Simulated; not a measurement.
## Simulated STM of Ni(100)-p(2x2)-Cs, top site

What would an STM show on Ni(100)-p(2x2)-Cs, top site at several biases?

Calculated with an electronic-structure code; plane-wave DFT, PBE-D3(BJ), built-in PAW, in the first sound run; inputs show where later runs differ.

## 1. The starting structure

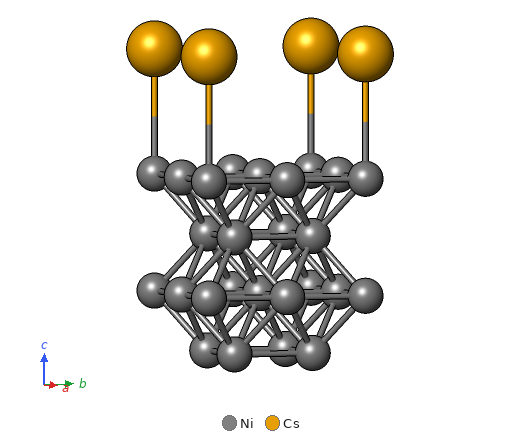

Start, viewed from the side, with the c axis up; nickel grey, caesium orange. Some periodic images of atoms are drawn too.

The cell holds 17 atoms: 16 Ni and 1 Cs. Its edges and angles: a = 4.978 Å, b = 4.978 Å, c = 26.033 Å, α = 90.0°, β = 90.0°, γ = 90.0°. Vacuum lies along c.

## 2. Relaxing the slab

The structure is relaxed first, because levels and dipoles at a surface follow the positions of the outer atoms.

input.yaml reads:

```yaml
crystal:
  lattice:
    - [4.9780317396, 0.0, 0.0]
    - [0.0, 4.9780317396, 0.0]
    - [0.0, 0.0, 26.032878362]
  atoms:
    - { symbol: Ni, position: [0.25, 0.25, 0.3265101877], spin: 0.7 }
    - { symbol: Ni, position: [0.25, 0.75, 0.3265101877], spin: 0.7 }
    - { symbol: Ni, position: [0.75, 0.25, 0.3265101877], spin: 0.7 }
    - { symbol: Ni, position: [0.75, 0.75, 0.3265101877], spin: 0.7 }
    - { symbol: Ni, position: [0.0, 0.0, 0.394117003], spin: 0.7 }
    - { symbol: Ni, position: [0.0, 0.5, 0.394117003], spin: 0.7 }
    - { symbol: Ni, position: [0.5, 0.0, 0.394117003], spin: 0.7 }
    - { symbol: Ni, position: [0.5, 0.5, 0.394117003], spin: 0.7 }
    - { symbol: Ni, position: [0.25, 0.25, 0.4617238184], spin: 0.7 }
    - { symbol: Ni, position: [0.25, 0.75, 0.4617238184], spin: 0.7 }
    - { symbol: Ni, position: [0.75, 0.25, 0.4617238184], spin: 0.7 }
    - { symbol: Ni, position: [0.75, 0.75, 0.4617238184], spin: 0.7 }
    - { symbol: Ni, position: [0.0, 0.0, 0.5293306337], spin: 0.7 }
    - { symbol: Ni, position: [0.0, 0.5, 0.5293306337], spin: 0.7 }
    - { symbol: Ni, position: [0.5, 0.0, 0.5293306337], spin: 0.7 }
    - { symbol: Ni, position: [0.5, 0.5, 0.5293306337], spin: 0.7 }
    - { symbol: Cs, position: [0.0, 0.0, 0.6734898123] }
magnetization:
  spin_polarized: true
kpoints:
  mp_grid: { grid: [6, 6, 1] }
hamiltonian:
  xc: pbe
  dispersion: d3bj
scf:
  occupations: { method: fermi_dirac, width: 0.1 }
  convergence: { dr2_threshold: 1.0e-08 }
efield:
  axis: 3
  dipole_correction: true
  ramp_position: 0.97
  ramp_width: 0.06
relax:
  f_tol: 0.015
  max_steps: 90
  constraints: [{ sites: [0, 1, 2, 3, 4, 5, 6, 7] }]
output:
  write_potential: true
  write_density: true
  volumetric_format: npy
```

Command:

```sh
$ dft run input.yaml --threads 4 --pin off --max-ram 12288MiB --backend cpu --events-out ev --progress --plain --runs-dir out
```

Numbers of over 12 decimals in the logs are rounded to 6 here.

Output:

```text
Engine: dft, x86_64-unknown-linux-gnu
Pseudopotentials: kind: paw
Pseudopotential: Ni, paw, valence charge 18, recommended cutoff 420 eV (normal), Ni.paw
Pseudopotential: Cs, paw, valence charge 9, recommended cutoff 420 eV (normal), Cs.paw
Functional definition: PBE
  parameter kappa = 0.804
  parameter beta = 0.066725
  exchange = pbe_x(kappa = kappa, mu = beta*pi^2/3)
  correlation = pbe_c(beta = beta)
Crystal: 17 atoms, lattice volume = 645.116 Å³
Basis set: ecut = 420 eV, 12635 PW (Γ), exchange–correlation on 72×72×360 points (8 copies of the dense FFT grid, shifted against one another)
Bands: 185, of which v1, the nominal top of the filled ones, is band 149 counted from 1 (148 counted from 0)
Symmetry: 8 space group operations
k-points: 10 of 36
Non-local potential: Ni, projectors of the file, l = 0: 3, l = 1: 2, l = 2: 3, l = 3: 1
Non-local potential: Cs, projectors of the file, l = 0: 3, l = 1: 2, l = 2: 2, l = 3: 2
PAW form: soft (Blöchl's): semilocal exchange-correlation on the pseudo side does not see the compensation charge
PAW one-centre angular grid: Ni, 590 points (default); XC on 64 Gauss nodes
PAW one-centre angular grid: Cs, 194 points (default); XC on 64 Gauss nodes
Initial density: superposition of atomic densities (neutral atoms: chi_scale 0, normalization atom)
Starting moments: Σ|m| = 11.2 μB on 16 of 17 sites
Initial wavefunctions: pseudopotential atomic-orbital guess
Functional: x = pbe(κ = 0.804, μ = 0.219515), c = pbe(β = 0.066725)
SCF iter   1: F=—  HF=-99091.478599 eV  |F-HF|=—  |Δ(HF+E_count)|=         —  Δρ=1.85e-2 (↑1.47e-2 ↓1.85e-2)  dr2=2.85e1  dr2_m=8.01e-1  M=11.691 μB ∫|m|=12.230 μB  β_m=1.00  ethr=3.10e-3  p=0.000 e·Å  D=1.32e-6 V/Å  ΔV_dip=-0.00 eV  dr2_dipole=3.74e0  V_vac-E_F(+/−)=7.00/7.00 eV  ⟨swp⟩=10.1  Hψ=18898  notcnv=0  defer=239
Mixer restart at iter 1: flushing history
efield: sawtooth ramp at fractional position 0.9700 (set: `efield.ramp_position`, or a place that a band, a saddle search or an elastic batch's reference lends), width 0.0600; the density the first Hamiltonian is built on has a dipole p = 0.000 e·Å; the dipole correction subtracts the counter field D = 1.32e-6 V/Å, which shifts the + side's vacuum level by -0.00 eV against the − side's; the planar-averaged density in the ramp window peaks in size at 2.1e-5 e/Å³
preconditioner: auto → LDOS  [metal: Δε(μ)=0.013 eV  Ē_g=7.027 eV  σ=0.100 eV  W_gap=0.03  n_scr=138 (ndim 8)  ℏωp=19.0 eV  f_vac=0.606  D(μ)=33.54/eV (n_scr^D=332)]
spin=Collinear: LDOS preconditioning applied to the charge; magnetization (m = ρ↑ − ρ↓) channel mixes plain (no charge-response kernel on spin).
SCF iter   2: F=—  HF=-99092.506254 eV  |F-HF|=—  |Δ(HF+E_count)|=    1.03e0  Δρ=1.35e-2 (↑1.35e-2 ↓1.07e-2)  dr2=6.33e0  dr2_m=2.43e-2  M=11.519 μB ∫|m|=12.581 μB  β_m=0.35  ethr=3.10e-3  p=0.531 e·Å  D=1.49e-1 V/Å  ΔV_dip=-3.87 eV  dr2_dipole=6.96e-1  V_vac-E_F(+/−)=2.30/6.17 eV  ⟨swp⟩=2.8  Hψ=6256  notcnv=0  defer=332
density mixer auto → msr1: a metal under ldos (density of states about μ 3.47 of a free-electron gas's, 138 screened modes)
SCF iter   3: F=—  HF=-99101.387722 eV  |F-HF|=—  |Δ(HF+E_count)|=    8.88e0  Δρ=5.61e-3 (↑2.99e-3 ↓5.61e-3)  dr2=1.08e1  dr2_m=2.31e-2  M=11.901 μB ∫|m|=13.207 μB  β_m=0.34  ethr=2.13e-3  p=0.680 e·Å  D=1.91e-1 V/Å  ΔV_dip=-4.97 eV  dr2_dipole=9.53e0  V_vac-E_F(+/−)=0.77/5.74 eV  ⟨swp⟩=3.8  Hψ=6290  notcnv=0  defer=282  recentre
SCF iter   4: F=—  HF=-99100.445631 eV  |F-HF|=—  |Δ(HF+E_count)|=   9.42e-1  Δρ=5.69e-3 (↑5.69e-3 ↓4.48e-3)  dr2=9.82e-1  dr2_m=1.72e-2  M=11.535 μB ∫|m|=12.806 μB  β_m=0.67  ethr=2.13e-3  p=0.502 e·Å  D=1.41e-1 V/Å  ΔV_dip=-3.66 eV  dr2_dipole=1.07e-1  V_vac-E_F(+/−)=1.93/5.60 eV  ⟨swp⟩=3.0  Hψ=4616  notcnv=0  defer=259
SCF iter   5: F=—  HF=-99105.663299 eV  |F-HF|=—  |Δ(HF+E_count)|=    5.22e0  Δρ=5.73e-3 (↑4.74e-3 ↓5.73e-3)  dr2=6.70e-1  dr2_m=5.40e-3  M=11.303 μB ∫|m|=12.827 μB  β_m=0.75  ethr=3.31e-4  p=0.477 e·Å  D=1.34e-1 V/Å  ΔV_dip=-3.48 eV  dr2_dipole=3.06e-1  V_vac-E_F(+/−)=1.73/5.22 eV  ⟨swp⟩=3.4  Hψ=6134  notcnv=0  defer=265
SCF iter   6: F=—  HF=-99106.118785 eV  |F-HF|=—  |Δ(HF+E_count)|=   4.55e-1  Δρ=3.25e-3 (↑2.51e-3 ↓3.25e-3)  dr2=9.94e-1  dr2_m=1.20e-2  M=10.945 μB ∫|m|=12.577 μB  β_m=0.66  ethr=2.26e-4  p=0.331 e·Å  D=9.29e-2 V/Å  ΔV_dip=-2.42 eV  dr2_dipole=5.71e-1  V_vac-E_F(+/−)=2.44/4.86 eV  ⟨swp⟩=2.8  Hψ=6088  notcnv=0  defer=275
SCF iter   7: F=—  HF=-99106.100749 eV  |F-HF|=—  |Δ(HF+E_count)|=         —  Δρ=4.12e-3 (↑1.39e-3 ↓4.12e-3)  dr2=6.04e-1  dr2_m=4.14e-2  M=10.650 μB ∫|m|=12.240 μB  β_m=0.66  ethr=2.26e-4  p=0.326 e·Å  D=9.14e-2 V/Å  ΔV_dip=-2.38 eV  dr2_dipole=3.60e-1  V_vac-E_F(+/−)=2.53/4.91 eV  ⟨swp⟩=2.0  Hψ=4762  notcnv=0  defer=287
SCF iter   8: F=—  HF=-99106.096698 eV  |F-HF|=—  |Δ(HF+E_count)|=   4.05e-3  Δρ=3.37e-3 (↑1.23e-3 ↓3.37e-3)  dr2=3.96e-1  dr2_m=9.72e-3  M=10.659 μB ∫|m|=12.226 μB  β_m=0.78  ethr=2.03e-4  p=0.312 e·Å  D=8.74e-2 V/Å  ΔV_dip=-2.28 eV  dr2_dipole=2.61e-1  V_vac-E_F(+/−)=2.61/4.88 eV  ⟨swp⟩=1.9  Hψ=3765  notcnv=0  defer=289
SCF iter   9: F=—  HF=-99106.093775 eV  |F-HF|=—  |Δ(HF+E_count)|=   2.92e-3  Δρ=1.91e-3 (↑1.02e-3 ↓1.91e-3)  dr2=4.62e-1  dr2_m=2.04e-3  M=10.651 μB ∫|m|=12.198 μB  β_m=0.61  ethr=1.33e-4  p=0.292 e·Å  D=8.20e-2 V/Å  ΔV_dip=-2.13 eV  dr2_dipole=3.14e-1  V_vac-E_F(+/−)=2.75/4.89 eV  ⟨swp⟩=1.9  Hψ=4371  notcnv=0  defer=289
SCF iter  10: F=—  HF=-99106.079684 eV  |F-HF|=—  |Δ(HF+E_count)|=   1.41e-2  Δρ=8.06e-4 (↑5.03e-4 ↓8.06e-4)  dr2=3.02e-1  dr2_m=2.21e-4  M=10.676 μB ∫|m|=12.219 μB  β_m=0.62  ethr=1.33e-4  p=0.296 e·Å  D=8.30e-2 V/Å  ΔV_dip=-2.16 eV  dr2_dipole=2.27e-1  V_vac-E_F(+/−)=2.72/4.88 eV  ⟨swp⟩=1.7  Hψ=3883  notcnv=0  defer=289
SCF iter  11: F=—  HF=-99106.064698 eV  |F-HF|=—  |Δ(HF+E_count)|=   1.50e-2  Δρ=2.05e-4 (↑2.05e-4 ↓1.64e-4)  dr2=4.79e-2  dr2_m=7.89e-5  M=10.731 μB ∫|m|=12.285 μB  β_m=0.81  ethr=1.02e-4  p=0.320 e·Å  D=8.99e-2 V/Å  ΔV_dip=-2.34 eV  dr2_dipole=4.00e-2  V_vac-E_F(+/−)=2.55/4.89 eV  ⟨swp⟩=1.6  Hψ=3948  notcnv=0  defer=290
SCF iter  12: F=—  HF=-99106.059940 eV  |F-HF|=—  |Δ(HF+E_count)|=   4.76e-3  Δρ=2.30e-4 (↑2.30e-4 ↓2.25e-4)  dr2=2.92e-3  dr2_m=2.13e-5  M=10.798 μB ∫|m|=12.356 μB  β_m=0.86  ethr=1.61e-5  p=0.364 e·Å  D=1.02e-1 V/Å  ΔV_dip=-2.66 eV  dr2_dipole=4.49e-4  V_vac-E_F(+/−)=2.24/4.90 eV  ⟨swp⟩=2.0  Hψ=5248  notcnv=0  defer=293
[...]
SCF iter   8: F=—  HF=-99106.559002 eV  |F-HF|=—  |Δ(HF+E_count)|=   1.31e-9  Δρ=3.25e-6 (↑2.21e-6 ↓3.25e-6)  dr2=9.93e-8  dr2_m=3.32e-8  M=10.405 μB ∫|m|=11.973 μB  β_m=0.79  ethr=2.55e-10  p=0.439 e·Å  D=1.23e-1 V/Å  ΔV_dip=-3.20 eV  dr2_dipole=4.60e-8  V_vac-E_F(+/−)=1.69/4.90 eV  ⟨swp⟩=2.0  Hψ=5255  notcnv=0  defer=292
SCF iter   9: F=—  HF=-99106.559003 eV  |F-HF|=—  |Δ(HF+E_count)|=   6.78e-8  Δρ=2.77e-6 (↑2.77e-6 ↓2.35e-6)  dr2=1.02e-7  dr2_m=5.06e-9  M=10.406 μB ∫|m|=11.973 μB  β_m=0.66  ethr=3.34e-11  p=0.439 e·Å  D=1.23e-1 V/Å  ΔV_dip=-3.20 eV  dr2_dipole=3.08e-9  V_vac-E_F(+/−)=1.69/4.90 eV  ⟨swp⟩=3.0  Hψ=7132  notcnv=0  defer=292
SCF iter  10: F=—  HF=-99106.559003 eV  |F-HF|=—  |Δ(HF+E_count)|=   2.05e-8  Δρ=1.02e-6 (↑1.02e-6 ↓1.02e-6)  dr2=1.61e-8  dr2_m=7.47e-10  M=10.406 μB ∫|m|=11.973 μB  β_m=0.56  ethr=3.34e-11  p=0.439 e·Å  D=1.23e-1 V/Å  ΔV_dip=-3.20 eV  dr2_dipole=1.27e-9  V_vac-E_F(+/−)=1.69/4.90 eV  ⟨swp⟩=2.0  Hψ=5874  notcnv=0  defer=292
SCF iter  11: F=—  HF=-99106.559003 eV  |F-HF|=—  |Δ(HF+E_count)|=   4.32e-9  Δρ=2.03e-7 (↑1.71e-7 ↓2.03e-7)  dr2=2.50e-10  dr2_m=1.60e-10  M=10.406 μB ∫|m|=11.973 μB  β_m=0.58  ethr=5.43e-12  p=0.439 e·Å  D=1.23e-1 V/Å  ΔV_dip=-3.20 eV  dr2_dipole=1.43e-13  V_vac-E_F(+/−)=1.69/4.90 eV  ⟨swp⟩=2.7  Hψ=5982  notcnv=0  defer=292
SCF iter  12: F=—  HF=-99106.559003 eV  |F-HF|=—  |Δ(HF+E_count)|=   1.11e-9  Δρ=1.08e-6 (↑2.10e-7 ↓1.08e-6)  dr2=2.82e-8  dr2_m=1.24e-9  M=10.406 μB ∫|m|=11.973 μB  β_m=0.67  ethr=1.00e-12  p=0.439 e·Å  D=1.23e-1 V/Å  ΔV_dip=-3.20 eV  dr2_dipole=6.46e-9  V_vac-E_F(+/−)=1.69/4.90 eV  ⟨swp⟩=1.7  Hψ=4511  notcnv=0  defer=292
SCF iter  13: F=-99106.559003 eV  HF=-99106.559003 eV  |F-HF|=2.53e-9  |Δ(HF+E_count)|=  2.04e-10  Δρ=3.79e-7 (↑7.43e-8 ↓3.79e-7)  dr2=2.54e-9  dr2_m=1.78e-10  M=10.406 μB ∫|m|=11.973 μB  ethr=1.00e-12  p=0.439 e·Å  D=1.23e-1 V/Å  ΔV_dip=-3.20 eV  dr2_dipole=5.88e-10  V_vac-E_F(+/−)=1.69/4.90 eV  ⟨swp⟩=6.2  Hψ=19684  notcnv=0
SCF 8 converged in 13 iterations: F = -99106.559003 eV  dr2 = 2.54e-9
  greatest PAW one-centre occupation: 1.001 electrons in one spin orbital (limit 2), on the Ni atom at site 2 (counted from 0), in its partial waves of l = 1
relax step   8: F+E_penalty+E_count = -99106.55900251 eV  Δ(F+E_penalty+E_count) = -6.513e-4 eV  max|allowed force component| = 2.621e-3 eV/Å  Δτ_max = 0.0216 Å  (13 SCF iters, accepted)
NSCF: frozen V_eff on 10 k-points
the band table was solved once a step of the walk had ended and its energy, with any forces and stress, was formed, with the checks that follow a solve (16655 applications of the Hamiltonian). They found nothing against the state; the energy, forces and stress were not computed again (output.eigenvalues in the input reference)
WARN: The output density's exchange-correlation potential varies sharply where the density is thin. Do not read a vacuum level from v_tot or v_xc, or from such a field of the output density. On a cell that repeats whose density bears no net charge and no dipole along the vacuum's axis use v_es (v_loc + v_h of the components); under efield.dipole_correction with no amplitude use v_es + v_field, which holds any externa [...]
SCF converged after 13 iterations
Magnetization: 10.4056 μB (153.7028 up, 143.2972 down)
Absolute magnetization: 11.9845 μB (∫|ρ↑−ρ↓|, with the PAW one-centre terms)
Spin contamination: 0.1785 ħ² per cell (⟨S²⟩ above its minimum at these occupations)
Per-site moments (μB) at R_I (Å): [(0.760555, 1.026719), (0.760555, 1.026719), (0.760555, 1.026719), (0.760555, 1.026719), (0.695011, 1.026719), (0.687322, 1.023005), (0.687322, 1.023005), (0.679645, 1.018678), (0.672545, 0.990505), (0.672545, 0.990505), (0.672545, 0.990505), (0.672545, 0.990505), (0.565789, 0.990505), (0.674213, 1.008182), (0.674213, 1.008182), (0.707585, 1.016548), (-0.0083506, 1.198038)]
Free energy (F): -99106.559003 eV
Harris-Foulkes:  -99106.559003 eV  (|F-HF|=2.53e-9)
Internal energy: -99105.616467 eV  (E = F + TS)
E sigma→0 (E₀):  -99106.087735 eV
Entropy (-TS):   -0.942536 eV (-55.443 meV/atom)
Fermi energy:    3.388172 eV
Dipole field:    D = 0.123115 V/Å  (p = 0.438922 e·Å, saw-weighted, corrected)
Work function:   Φ+ = 1.6938 eV   Φ− = 4.8990 eV
Levels:          The Fermi level and band energies are counted from a zero that moves with the ramp; work functions are not
--- Per-component energies (eV) ---
  E_band       = -8827.369786
  E_kinetic    = 4650.025876
  E_local      = -779473.478752  (includes V_loc(G=0)·N_el)
  E_nonlocal   = 10229.321794
  E_hartree    = 383014.820261
  E_xc         = -1518.393212
  E_vxc        = -1858.569598  (∫ρ·V_xc dr)
  E_paw        = -31166.141267  (= ΣΔE_a)
  E_vpaw       = -8467.871841  (= ΣTr[D̂ρ^β])
  E_aug_tail   = 0.008566  (compensation charges beyond the density's cutoff)
  E_efield     = 0.027019  (sawtooth field / dipole correction)
  E_vefield    = 63.567615  (∫n·V_field dr)
  E_ewald      = 315163.806260
  E_disp       = -5.613011  (pairwise vdW)
  E_smearing   = -0.942536  (= −TS)
  E_closure    = 0.000000  (closes the sum)
  Σ components = -99106.559003   (vs F -99106.559003, Δ=0.00e0)
--- Forces (eV/Å), atoms counted from 1 ---
  atom   1  Ni     0.00063432     0.00063432     0.39304473
  atom   2  Ni     0.00063432    -0.00063432     0.39304473
  atom   3  Ni    -0.00063432     0.00063432     0.39304473
  atom   4  Ni    -0.00063432    -0.00063432     0.39304473
  atom   5  Ni     0.00000000     0.00000000    -0.32161327
  atom   6  Ni    -0.00000000     0.00000000    -0.39107181
  atom   7  Ni     0.00000000     0.00000000    -0.39107181
  atom   8  Ni    -0.00000000     0.00000000    -0.47422752
  atom   9  Ni    -0.00061926    -0.00061926     0.00021932
  atom  10  Ni    -0.00061926     0.00061926     0.00021932
  atom  11  Ni     0.00061926    -0.00061926     0.00021932
  atom  12  Ni     0.00061926     0.00061926     0.00021932
  atom  13  Ni     0.00000000     0.00000000     0.00131112
  atom  14  Ni     0.00000000     0.00000000    -0.00001638
  atom  15  Ni     0.00000000     0.00000000    -0.00001638
  atom  16  Ni     0.00000000     0.00000000     0.00262074
  atom  17  Cs     0.00000000     0.00000000     0.00097959
  max |Σ_I F_I| component: 4.95e-5 eV/Å
--- Band table (eV; the first three rows and the last of 20) ---
  k-point 0 ↑: bands = [... 145 lower, 2.8560, 2.8560, 2.9034, 2.9186, 2.9387, 3.1994, 3.2155, 3.8190, ... 32 higher]
  k-point 1 ↑: bands = [... 145 lower, 2.8016, 2.8238, 2.8253, 2.8447, 2.8871, 3.0594, 3.0824, 3.2319, ... 32 higher]
  k-point 2 ↑: bands = [... 145 lower, 2.7358, 2.7766, 2.7798, 2.7906, 2.8411, 2.8751, 2.8881, 2.9038, ... 32 higher]
  k-point 9 ↓: bands = [... 145 lower, 3.1993, 3.1998, 3.2008, 3.6720, 3.6753, 3.6753, 3.6868, 3.7601, ... 32 higher]
--- Relaxed structure (8 steps of the walk, 8 accepted, 0 SCFs on fresh bases) ---
  F+E_penalty+E_count = -99106.55900251 eV   max|allowed force component| = 2.621e-3 eV/Å
  atoms:
    - { symbol: Ni, position: [0.250000, 0.250000, 0.326510] }
    - { symbol: Ni, position: [0.250000, 0.75, 0.326510] }
    - { symbol: Ni, position: [0.75, 0.250000, 0.326510] }
    - { symbol: Ni, position: [0.75, 0.75, 0.326510] }
    - { symbol: Ni, position: [0.0, 0.0, 0.394117] }
    - { symbol: Ni, position: [0.0, 0.500000, 0.394117] }
    - { symbol: Ni, position: [0.500000, 0.0, 0.394117] }
    - { symbol: Ni, position: [0.500000, 0.500000, 0.394117] }
    - { symbol: Ni, position: [0.252095, 0.252095, 0.461231] }
    - { symbol: Ni, position: [0.252095, 0.747905, 0.461231] }
    - { symbol: Ni, position: [0.747905, 0.252095, 0.461231] }
    - { symbol: Ni, position: [0.747905, 0.747905, 0.461231] }
    - { symbol: Ni, position: [0, 0.0, 0.523362] }
    - { symbol: Ni, position: [0, 0.500000, 0.526372] }
    - { symbol: Ni, position: [0.500000, 0.0, 0.526372] }
    - { symbol: Ni, position: [0.500000, 0.500000, 0.528065] }
    - { symbol: Cs, position: [0, 0.0, 0.634926] }
```

It took 10 min on 4 threads of Intel Xeon Platinum 8375C at 2.90GHz (Ice Lake), shared host; peak memory 3.4 GiB; 38 min of CPU time.

The steps of the relaxation:

| step | energy less that of the first step (eV) | largest force component (eV/Å) |
| --- | --- | --- |
| 1 | 0.0000 | 0.6593 |
| 2 | -0.1107 | 0.6564 |
| 3 | -0.2437 | 0.6168 |
| 4 | -0.3563 | 0.5208 |
| 5 | -0.4443 | 0.3487 |
| 6 | -0.4929 | 0.0917 |
| 7 | -0.4983 | 0.0283 |
| 8 | -0.4989 | 0.0026 |

Forces are held to the 8 operations that the run works with; a distortion that breaks them can't arise in this run.

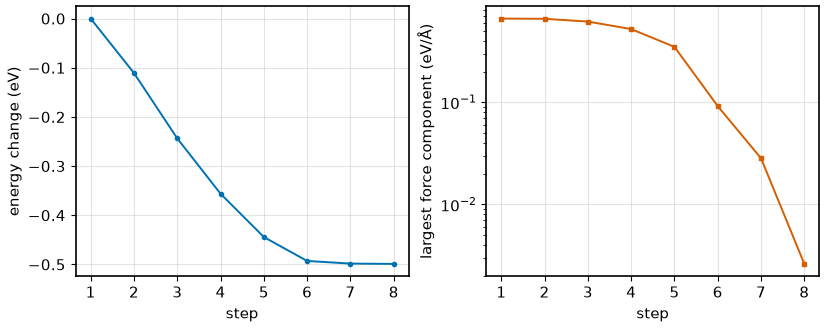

Energy and largest force along the relaxation.

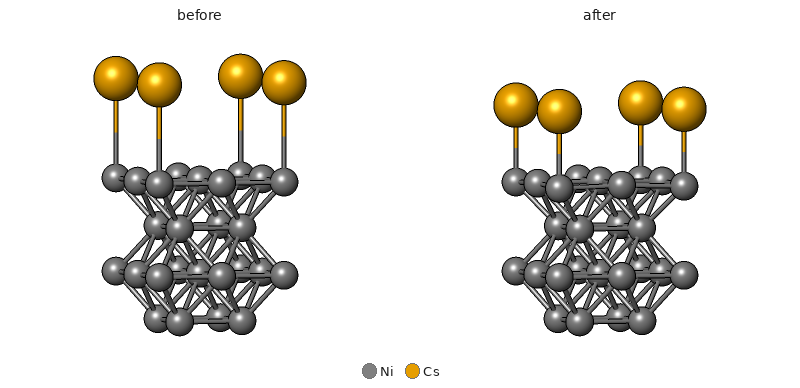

The structure before and after the relaxation, drawn at the same scale.

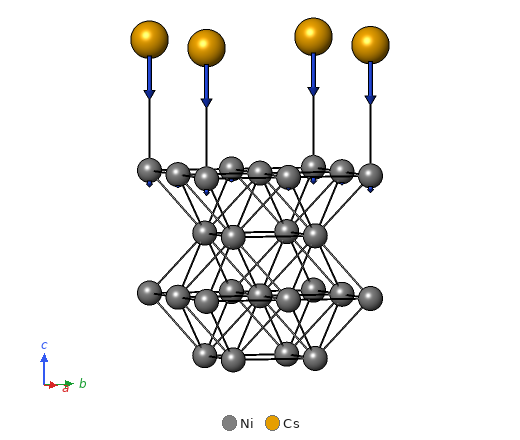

Displacements in the relaxation, exaggerated; the longest in the cell stands for 1.00 Å. Some periodic images of atoms are drawn too.

The atoms that moved most (Å):

| atom | dx | dy | dz | length |
| --- | --- | --- | --- | --- |
| Cs17 | 0.000 | 0.000 | -1.004 | 1.004 |
| Ni13 | 0.000 | 0.000 | -0.155 | 0.155 |
| Ni15 | 0.000 | 0.000 | -0.077 | 0.077 |
| Ni14 | 0.000 | 0.000 | -0.077 | 0.077 |
| Ni16 | 0.000 | 0.000 | -0.033 | 0.033 |
| Ni9 | 0.010 | 0.010 | -0.013 | 0.020 |
| Ni11 | -0.010 | 0.010 | -0.013 | 0.020 |
| Ni10 | 0.010 | -0.010 | -0.013 | 0.020 |

This step gave:

```
energy at zero smearing        : -99106.0877 eV
total moment                   : 10.41 μB
work function, upper face      : 1.694 eV
work function, lower face      : 4.899 eV
dipole along the normal        : 0.4389 e·Å
step between the vacuum levels : -3.205 eV
```

Site moment by atom:

| atom | site moment (μB) |
| --- | --- |
| Ni1 | 0.761 |
| Ni2 | 0.761 |
| Ni3 | 0.761 |
| Ni4 | 0.761 |
| Ni5 | 0.695 |
| Ni6 | 0.687 |
| Ni7 | 0.687 |
| Ni8 | 0.680 |
| Ni9 | 0.673 |
| Ni10 | 0.673 |
| Ni11 | 0.673 |
| Ni12 | 0.673 |
| Ni13 | 0.566 |
| Ni14 | 0.674 |
| Ni15 | 0.674 |
| Ni16 | 0.708 |
| Cs17 | -0.008 |

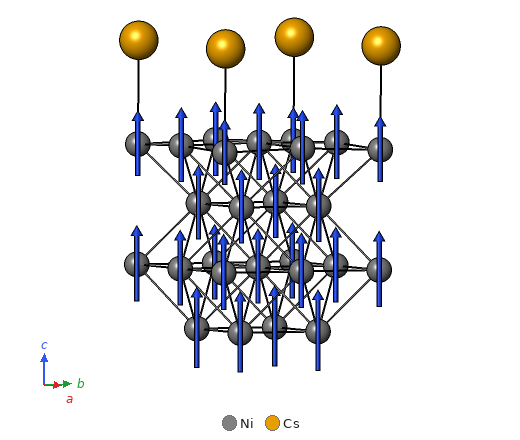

Site moment as arrows, the longest 0.761 μB. Up and down stand for the sign. Arrows give size and sign along the axis of quantisation, drawn up and down the page. Some periodic images of atoms are drawn too.

The relaxation took 8 steps and lowered the energy by 0.50 eV; the largest force on the free atoms ends at 0.0026 eV/Å.

The work function of the upper face is 1.69 eV.

(Part 1 of 3 ends here.)

[Logs are printed without paths, hosts, clocks, repeated set-up lines and the standing remarks that a program may print on its own settings, such as how far it seeks lower states.]

[Hosts, paths, dates, database ids (printed as entryN), source tags and the programs' standing remarks are cut or masked in the printed files.]
